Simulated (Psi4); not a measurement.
# [CHO3]− (SMILES O=C([O-])O): B3LYP/aug-cc-pVDZ

What is the energy change on altering one bond length of [CHO3]− at B3LYP/aug-cc-pVDZ? 

The calculation is run with Psi4 1.11.

1 further run of the same task is left out (set aside as unsound or not needed).

### Step 1. Starting point

[CHO3]−: 5 atoms, total charge -1, spin state singlet. SMILES: `O=C([O-])O`. Geometry: relaxed at PBE0-D4/def2-TZVPD. This is one conformer, not always the lowest.

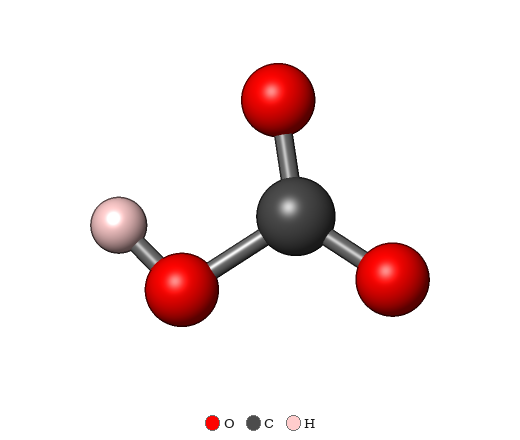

Viewed from a chosen angle; oxygen red, carbon dark grey, hydrogen pink.

### Step 2. Energy and forces at B3LYP/aug-cc-pVDZ

Input file cho3.xyz:

```xyz
5
CHO3
O      0.160900    -1.120800    -0.668400
C      0.199300    -0.303100     0.271800
O      0.625100    -0.387700     1.423300
O     -0.358100     0.971500    -0.056000
H     -0.627200     0.840200    -0.970600
```

Input file cho3_ase.py:

```python
import numpy as np
from ase.calculators.psi4 import Psi4
from ase.io import read

a = read('cho3.xyz')
calc = Psi4(atoms=a, method='b3lyp', basis='aug-cc-pVDZ', memory='1600MB', num_threads=1, charge=-1, multiplicity=1, label='psi4-calc')
calc.psi4.set_options({'puream': True, 'e_convergence': 1e-09, 'd_convergence': 1e-08, 'scf_type': 'pk', 'dft_radial_points': 99, 'dft_spherical_points': 590})
a.calc = calc

forces = a.get_forces()
print(f'energy: {a.get_potential_energy():.6f} eV')
print('forces / eV A^-1')
print(np.round(forces, 5))
```

Run with:

```
$ python cho3_ase.py
```

psi4-calc.dat, cut to the lines that bear on the results:

```text
[...]
  Running in c1 symmetry.
[...]
  Nuclear repulsion =  113.495534010708070
[...]
  Multiplicity = 1
[...]
  Nalpha       = 16
  Nbeta        = 16
[...]
    Number of basis functions: 101
[...]
   @RKS iter   1:  -264.11926141135893   -3.03277e-01   9.78464e-03 DIIS/ADIIS
[...]
   @RKS iter  12:  -264.50690578054758   -2.60911e-11   4.41755e-09 DIIS
[...]
    Orbital Energies [Eh]
    ---------------------
    Doubly Occupied:
       1A    -18.969349     2A    -18.900722     3A    -18.897703
       4A    -10.115904     5A     -0.890132     6A     -0.791103
       7A     -0.764833     8A     -0.373997     9A     -0.270198
      10A     -0.245338    11A     -0.238252    12A     -0.199232
      13A     -0.114059    14A     -0.080760    15A     -0.067065
      16A     -0.045223
[...]
  @RKS Final Energy:  -264.50690578054758
   => Energetics <=
    Nuclear Repulsion Energy =            113.4955340107080701
    One-Electron Energy =                -595.6030918968467631
    Two-Electron Energy =                 243.3261605645994052
    DFT Exchange-Correlation Energy =     -25.7255084590083207
    Empirical Dispersion Energy =           0.0000000000000000
    VV10 Nonlocal Energy =                  0.0000000000000000
    Total Energy =                       -264.5069057805475836
[...]
 Multipole Moments:
 ------------------------------------------------------------------------------------
     Multipole            Electronic (a.u.)      Nuclear  (a.u.)        Total (a.u.)
 ------------------------------------------------------------------------------------
 L = 1.  Multiply by 2.5417464519 to convert [e a0] to [Debye]
 Dipole X            :          0.2792098           -0.7201993           -0.4409895
 Dipole Y            :         -0.3365838            0.9626795            0.6260957
 Dipole Z            :          0.4699887           -1.1166492           -0.6466604
 Magnitude           :                                                    1.0023159
[...]
  -Total Gradient:
     Atom            X                  Y                   Z
    ------   -----------------  -----------------  -----------------
       1        0.000183984455     0.012135593393     0.012838140460
       2        0.001573100370    -0.003497354170     0.001005904194
       3       -0.006479156172     0.001618923040    -0.017173912578
       4        0.003033853136    -0.009314138902    -0.000625282173
       5        0.001682698983    -0.000936861418     0.003945346345
[...]
```

On the terminal:

```text
energy: -7197.599519 eV
forces / eV A^-1
[[-0.00946 -0.62404 -0.66016]
 [-0.08089  0.17984 -0.05173]
 [ 0.33317 -0.08325  0.88312]
 [-0.15601  0.47895  0.03215]
 [-0.08653  0.04818 -0.20288]]
```

Wall time 18 s (1 thread of Intel Xeon 6975P-C (Granite Rapids), shared host); peak memory 0.71 GiB.

### Step 3. The distorted shape

Changes to cho3.xyz since step 2:

```diff
@@ -2,3 +2,3 @@
 CHO3
-O      0.160900    -1.120800    -0.668400
+O      0.130181    -1.774939    -1.420536
 C      0.199300    -0.303100     0.271800
```

Input file cho3.py:

```python
import psi4

psi4.set_memory(1600000000)
psi4.set_num_threads(1)
psi4.set_output_file('psi4.out', False)

with open('cho3.xyz') as f:
    atoms = ''.join(f.readlines()[2:])
m = psi4.geometry('-1 1\n' + atoms + 'symmetry c1\nno_reorient\nno_com')

psi4.set_options({
    'reference': 'rks',
    'puream': True,
    'e_convergence': 1e-09,
    'd_convergence': 1e-08,
    'scf_type': 'pk',
    'dft_radial_points': 99,
    'dft_spherical_points': 590,
})

e, wfn = psi4.gradient('b3lyp/aug-cc-pVDZ', molecule=m, return_wfn=True)
psi4.oeprop(wfn, 'QUADRUPOLE', 'WIBERG_LOWDIN_INDICES', 'DIPOLE', title='B3LYP')
print('gradient / Eh bohr^-1')
print(e.np.round(6))
print(f'energy = {wfn.energy():.10f} Eh')
```

Run with:

```
$ python cho3.py
```

psi4.out, cut to the lines that bear on the results:

```text
[...]
  Running in c1 symmetry.
[...]
  Nuclear repulsion =   95.404033569489840
[...]
  Multiplicity = 1
[...]
  Nalpha       = 16
  Nbeta        = 16
[...]
    Number of basis functions: 101
[...]
   @RKS iter   1:  -263.81071806855095   -6.25404e-01   1.06580e-02 ADIIS/DIIS
[...]
   @RKS iter  19:  -264.31874505314153   -4.37694e-12   5.62510e-09 DIIS
[...]
  @RKS Final Energy:  -264.31874505314153
   => Energetics <=
    Nuclear Repulsion Energy =             95.4040335694898403
    One-Electron Energy =                -558.5156832360751196
    Two-Electron Energy =                 224.2577214694159693
    DFT Exchange-Correlation Energy =     -25.4648168559722308
    Empirical Dispersion Energy =           0.0000000000000000
    VV10 Nonlocal Energy =                  0.0000000000000000
    Total Energy =                       -264.3187450531415266
[...]
  -Total Gradient:
     Atom            X                  Y                   Z
    ------   -----------------  -----------------  -----------------
       1        0.000238634266    -0.049922619789    -0.049897029055
       2       -0.006978290873     0.007063416438    -0.013132472542
       3        0.013018603183     0.010919635809     0.048902775299
       4       -0.009357017558     0.031381087339     0.004611629704
       5        0.003076489895     0.000567953912     0.009520105493
[...]
 Multipole Moments:
 ------------------------------------------------------------------------------------
     Multipole            Electronic (a.u.)      Nuclear  (a.u.)        Total (a.u.)
 ------------------------------------------------------------------------------------
 L = 1.  Multiply by 2.5417464519 to convert [e a0] to [Debye]
 Dipole X            :         -7.7035955            7.0790048           -0.6245907
 Dipole Y            :         22.2057365          -19.8563199            2.3494165
 Dipole Z            :          0.1236238            0.4427855            0.5664093
 Magnitude           :                                                    2.4961352
 L = 2.  Multiply by 1.3450342976 to convert [e a0^2] to [Debye ang]
 Quadrupole XX       :        -37.4903314           17.5666553          -19.9236761
 Quadrupole XY       :         27.6875673          -26.6397524            1.0478149
[...]
```

On the terminal:

```text
gradient / Eh bohr^-1
[[ 0.000239 -0.049923 -0.049897]
 [-0.006978  0.007063 -0.013132]
 [ 0.013019  0.01092   0.048903]
 [-0.009357  0.031381  0.004612]
 [ 0.003076  0.000568  0.00952 ]]
energy = -264.3187450531 Eh
```

Wall time 22 s (1 thread of Intel Xeon 6975P-C (Granite Rapids), shared host); peak memory 0.68 GiB.

### Step 4. Results

At B3LYP/aug-cc-pVDZ:

```
                                                              quantity          value
                                             first shape: total energy  -264.50691 Eh
                                              first shape: HOMO energy       -1.23 eV
                                              first shape: LUMO energy        3.29 eV
    first shape: HOMO–LUMO gap (to an unbound level, set by the basis)        4.52 eV
                                 first shape: largest force on an atom     0.948 eV/Å
                                         distorted shape: total energy  -264.31875 Eh
                                          distorted shape: HOMO energy       -0.91 eV
                                          distorted shape: LUMO energy        2.40 eV
distorted shape: HOMO–LUMO gap (to an unbound level, set by the basis)        3.30 eV
                             distorted shape: largest force on an atom     3.630 eV/Å
     energy change with the O1–C2 bond stretched from 1.247 to 2.244 Å       5.120 eV
```

With the O1–C2 bond stretched from 1.247 to 2.244 Å the energy rises by 5.12 eV (494 kJ/mol). The first shape isn't relaxed at this level, so the change isn't measured from a minimum. The largest force (first shape) is 0.95 eV/Å: the shape isn't a stationary point for this species at this level.
